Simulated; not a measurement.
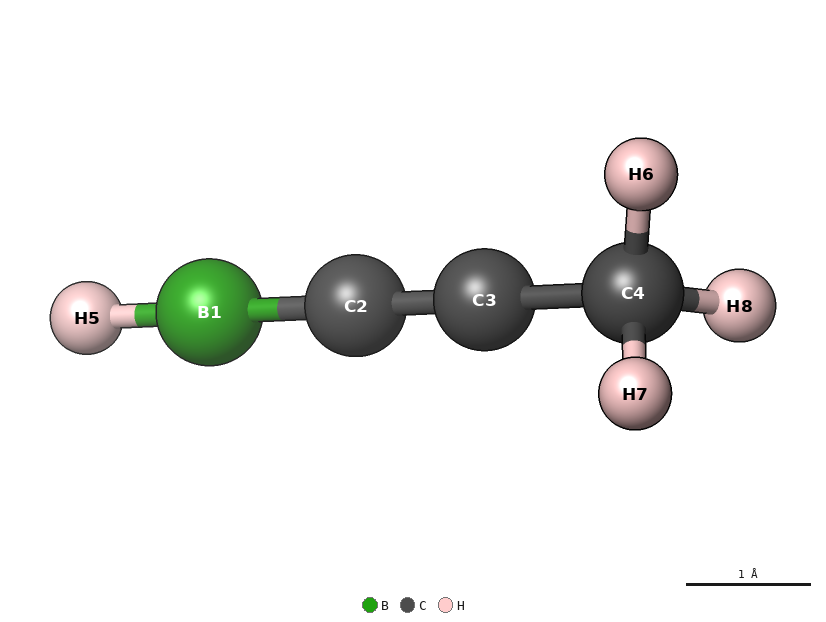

The atoms are numbered. Charge +1, singlet. Computed geometry: PBE0-D4/def2-TZVP optimisation. No frequency run is at hand to confirm it as a minimum.

Which atoms are bonded, and how long are the bonds?

```csv
bond,length (Å)
B1–C2,1.396
B1–H5,1.171
C2–C3,1.228
C3–C4,1.415
C4–H6,1.097
C4–H7,1.097
C4–H8,1.097
```

The PBE0-D4/def2-TZVP run behind this (8 atoms in its input) took 14 s of wall time on 2 threads of Arm Neoverse V1. The host was shared, and the program was a development build.
